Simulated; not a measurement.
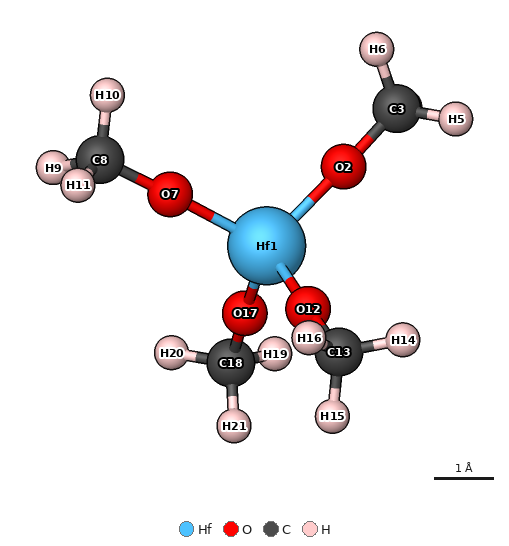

Fig. 1: The structure as given in the input (ball-and-stick view, seen at a tilt; atoms are numbered from 1 in the order of the input). Sticks mark near contacts. Bond lengths as drawn: C–H 1.11 to 1.12 Å, C–O 1.39 Å and Hf–O 1.95 Å.

# What a change does: single-point calculation on C4H12HfO4

System: C4H12HfO4 (Hf(OMe)4).
Method of run A: RKS PBE0-D4/def2-TZVP.

The geometry comes from this level: PBE-D4/def2-SVP. Text and figures count atoms from 1; the logs count them from 0 in places.

### The input, run A
```yaml
crystal:
  periodic: [false, false, false]
  atoms:
    - {symbol: Hf, position_ang: [-0.000137, 0.000115, 0.000081]}
    - {symbol: O, position_ang: [0.749159, -0.628870, 1.683737]}
    - {symbol: C, position_ang: [1.307158, -1.103754, 2.865164]}
    - {symbol: H, position_ang: [0.856750, -2.078571, 3.165621]}
    - {symbol: H, position_ang: [1.148258, -0.388814, 3.705884]}
    - {symbol: H, position_ang: [2.406388, -1.260665, 2.762745]}
    - {symbol: O, position_ang: [1.322918, -0.200836, -1.414487]}
    - {symbol: C, position_ang: [2.238163, -0.349978, -2.450234]}
    - {symbol: H, position_ang: [1.950431, -1.184475, -3.131579]}
    - {symbol: H, position_ang: [3.259246, -0.572469, -2.061532]}
    - {symbol: H, position_ang: [2.309734, 0.576008, -3.067342]}
    - {symbol: O, position_ang: [-0.490046, 1.877159, 0.168497]}
    - {symbol: C, position_ang: [-0.811084, 3.221658, 0.316501]}
    - {symbol: H, position_ang: [-0.773220, 3.534538, 1.386117]}
    - {symbol: H, position_ang: [-1.838393, 3.437978, -0.059065]}
    - {symbol: H, position_ang: [-0.104446, 3.873931, -0.247958]}
    - {symbol: O, position_ang: [-1.582383, -1.047114, -0.437511]}
    - {symbol: C, position_ang: [-2.734156, -1.767969, -0.731479]}
    - {symbol: H, position_ang: [-3.068813, -2.375266, 0.141784]}
    - {symbol: H, position_ang: [-2.568864, -2.469019, -1.582618]}
    - {symbol: H, position_ang: [-3.576642, -1.093606, -1.012315]}
basis:
  gaussian: {orbitals: def2-TZVP, initial_orbitals: start.molden}
hamiltonian: {xc: pbe0, dispersion: d4}
scf: {omitted_lower_state_checks: [starts]}
output: {orbitals: {seedname: orbitals}}
```

Command:
```bash
dft run in.yaml --threads 4 --pin off --events-out ev --progress --plain --max-ram 4787MiB
```

Hardware: 4 threads of Arm Neoverse N1, 23 GiB of memory available, shared host.

### Output (run A)
```
Functional definition: PBE0
  parameter a = 0.25
  parameter kappa = 0.804
  parameter beta = 0.06672455060314922
  exchange = (1 - a)*pbe_x(kappa = kappa, mu = beta*pi^2/3) + a*exact_x
  correlation = pbe_c(beta = beta)
these checks for a lower state are left out or cut short: starts
2245 factors; their error is unknown
mean field evaluation 1: about -13828.8571 eV, gradient 2.1e2 eV
mean field evaluation 2: about -13835.1354 eV, gradient 6.5e0 eV
mean field evaluation 4: about -13835.2836 eV, gradient 5.6e-1 eV
mean field evaluation 8: about -13835.2841 eV, gradient 1.7e-5 eV
mean field -13835.28408900 eV, -508.4373123784 hartree, gradient 1.7e-5 eV, S^2 0.000000; 0 other end points of the search recorded, 0 dependent functions left out
reference -13835.28414417 eV, -508.4373144058 hartree; 40, 40 occupied and 320, 320 virtual orbitals, 2245 factors
Total energy: -13835.61015341 eV, -508.4492950244 hartree
Checks for a lower state left out: starts
```

The input of run B differs as follows (lines with − go, lines with + come):
```diff
-  gaussian: {orbitals: def2-TZVP, initial_orbitals: start.molden}
+  gaussian: {orbitals: def2-SVP, initial_orbitals: start.molden}
```

Predict how the results change.

The total energy of run B is 335.4 kcal/mol higher, which measures the change of settings and not a stability. The HOMO goes from −7.53 to −7.42 eV. The LUMO goes from 0.19 to 0.41 eV. The basis functions go from 360 to 204. On the same kind of shared host run B took about 0.41 times as long.

### Output (run B)
```
Functional definition: PBE0
  parameter a = 0.25
  parameter kappa = 0.804
  parameter beta = 0.06672455060314922
  exchange = (1 - a)*pbe_x(kappa = kappa, mu = beta*pi^2/3) + a*exact_x
  correlation = pbe_c(beta = beta)
these checks for a lower state are left out or cut short: starts
2247 factors; their error is unknown
mean field evaluation 1: about -13820.2372 eV, gradient 2.6e1 eV
mean field evaluation 2: about -13820.6482 eV, gradient 5.6e-1 eV
mean field evaluation 4: about -13820.7381 eV, gradient 2.2e-1 eV
mean field -13820.73816009 eV, -507.9027593505 hartree, gradient 7.6e-5 eV, S^2 0.000000; 0 other end points of the search recorded, 0 dependent functions left out
reference -13820.73822058 eV, -507.9027615735 hartree; 40, 40 occupied and 164, 164 virtual orbitals, 2247 factors
Total energy: -13821.06422982 eV, -507.9147421921 hartree
Checks for a lower state left out: starts
```

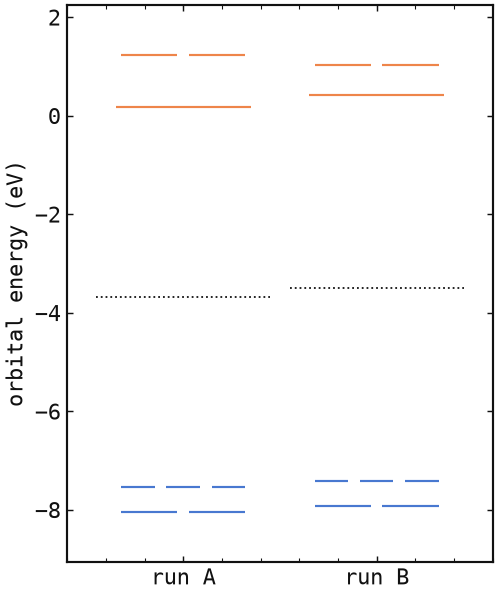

Fig. 2: The five highest filled and three lowest empty orbital energies of the two runs; the dotted lines part filled from empty levels. The HOMO–LUMO gap is 7.72 eV in run A and 7.83 eV in run B.

### The two runs side by side

| quantity | run A | run B |
| --- | --- | --- |
| outcome | converged | converged |
| total energy (hartree) | −508.449295 | −507.914742 |
| HOMO (eV) | −7.53 | −7.42 |
| LUMO (eV) | 0.19 | 0.41 |
| basis functions | 360 | 204 |
| wall time (shared host) | 17 s | 7 s |
